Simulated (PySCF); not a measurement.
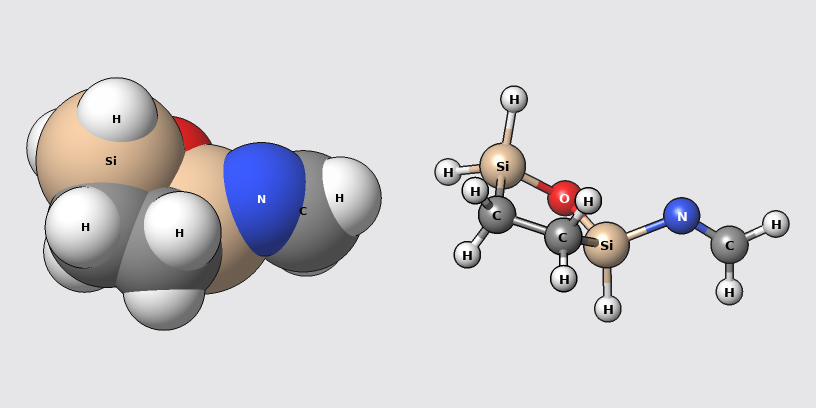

The same structure drawn twice, from different directions.

Give the formula.

Answer. C₃H₉NOSi₂, 16 atoms: 3 carbon, 9 hydrogen, 1 nitrogen, 1 oxygen and 2 silicon.

How many bonds of each kind are drawn?

Answer. 6 C–H, 3 Si–H, 2 C–Si, 2 O–Si, 1 C–N, 1 N–Si, 1 C–C.

Name some functional groups or characteristic bonds that it holds.

Answer. Among them: imine, Si–H bond, Si–O bond, Si–N bond.

Which point group does it belong to?

Answer. C1.

The parts below concern this one geometry. Atoms keep their numbers from picture to picture. Computed geometry: PBE0-D3(BJ)/def2-SVP optimisation. No frequency run is at hand to confirm it as a minimum.

Geometry

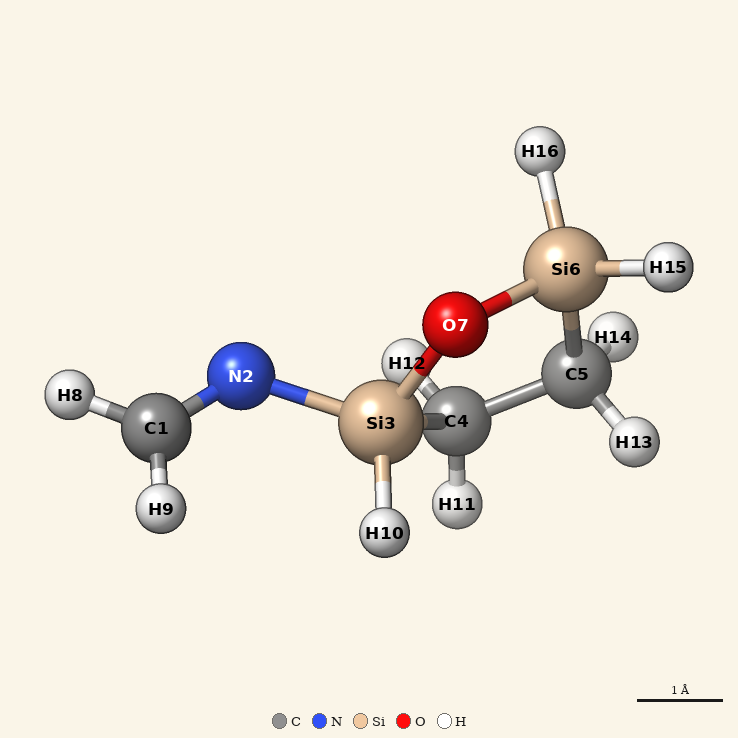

The atoms are numbered. No frequency run is at hand to confirm it as a minimum.

Give the bond lengths.

| bond | length (Å) | order |
| --- | --- | --- |
| C1–N2 | 1.262 | double |
| C1–H8 | 1.107 | single |
| C1–H9 | 1.113 | single |
| N2–Si3 | 1.753 | single |
| Si3–C4 | 1.888 | single |
| Si3–O7 | 1.672 | single |
| Si3–H10 | 1.499 | single |
| C4–C5 | 1.546 | single |
| C4–H11 | 1.102 | single |
| C4–H12 | 1.104 | single |
| C5–Si6 | 1.896 | single |
| C5–H13 | 1.104 | single |
| C5–H14 | 1.102 | single |
| Si6–O7 | 1.682 | single |
| Si6–H15 | 1.492 | single |
| Si6–H16 | 1.494 | single |

Ring current

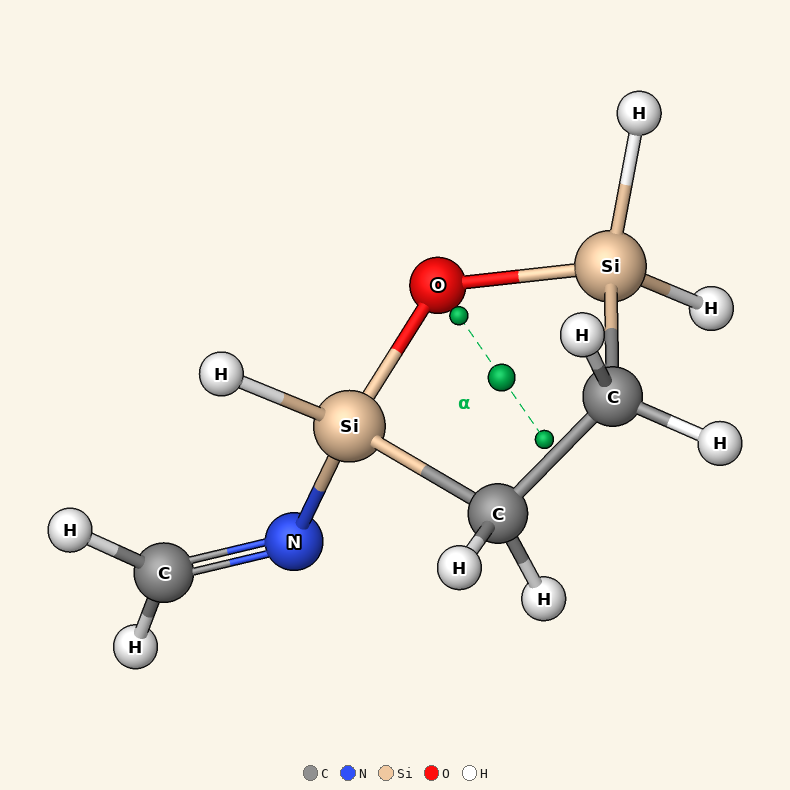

The small points mark where nucleus-independent chemical shifts (NICS) were computed: at the centre of each lettered ring and 1 Å above and below it. No frequency run is at hand to confirm it as a minimum. Method: GIAO PBE0/pcSseg-1 NMR shielding, non-relativistic, IEF-PCM acetonitrile (PySCF 2.14.0).

Give NICS(0), NICS(1) and the out-of-plane component NICS(1)zz for each ring (means of the two sides).

| ring | members | NICS(0) | NICS(1) | NICS(1)zz |
| --- | --- | --- | --- | --- |
| α | C2OSi2 | −4.6 | −2.5 | −2.2 |

Values in ppm.

What do the values say about the ring currents?

Answer. Ring α: weak, as in a non-aromatic ring. NICS is one index among several.

Levels of theory compared

No frequency run is at hand to confirm it as a minimum. Program: PySCF 2.14.0.

Tabulate HOMO–LUMO gap (eV), dipole (D) at these levels: BHandHLYP/aug-pcX-1 (pcseg-1 on H) (def2-SVPD on Si); CAM-B3LYP/def2-SVPD; CAM-B3LYP/def2-SVPD in acetonitrile (IEF-PCM); PBE0/pcSseg-1; PBE0/pcSseg-1 in acetonitrile (IEF-PCM); PBE0/pcSseg-1 in methanol (IEF-PCM); WP04/pcSseg-1.

```json
{"level": "BHandHLYP/aug-pcX-1 (pcseg-1 on H) (def2-SVPD on Si)", "HOMO–LUMO gap (eV)": "8.57", "dipole (D)": "1.91"}
{"level": "CAM-B3LYP/def2-SVPD", "HOMO–LUMO gap (eV)": "8.72", "dipole (D)": "1.93"}
{"level": "CAM-B3LYP/def2-SVPD in acetonitrile (IEF-PCM)", "HOMO–LUMO gap (eV)": "8.85", "dipole (D)": "2.73"}
{"level": "PBE0/pcSseg-1", "HOMO–LUMO gap (eV)": "6.15", "dipole (D)": "1.95"}
{"level": "PBE0/pcSseg-1 in acetonitrile (IEF-PCM)", "HOMO–LUMO gap (eV)": "6.27", "dipole (D)": "2.64"}
{"level": "PBE0/pcSseg-1 in methanol (IEF-PCM)", "HOMO–LUMO gap (eV)": "6.27", "dipole (D)": "2.63"}
{"level": "WP04/pcSseg-1", "HOMO–LUMO gap (eV)": "5.16", "dipole (D)": "1.94"}
```

NMR shielding

The questions are on isotropic NMR shieldings of the C atoms. No frequency run is at hand to confirm it as a minimum. Properties computed with GIAO PBE0/pcSseg-1 NMR shielding, non-relativistic, IEF-PCM methanol (PySCF 2.14.0).

Give the isotropic NMR shieldings of the C atoms atom by atom.

```
atom  σ (ppm)
  C1     −0.5
  C4    175.6
  C5    176.4
```

Cost: 8 timed runs behind this (inputs of 16 atoms) took 43 s to 6 min of wall time each (median 61 s), on one thread of Arm Neoverse N1. Of these: WP04/pcSseg-1 NMR shielding, 43 s; PBE0/pcSseg-1 NMR shielding (3 runs), 47 to 60 s each; PBE0-D3(BJ)/def2-SVP geometry optimisation, 3.2 min; TDDFT CAM-B3LYP/def2-SVPD (2 runs), 83 s to 6 min each. Each time covers all that its run computed. The hosts were shared with other jobs, which can slow a run.
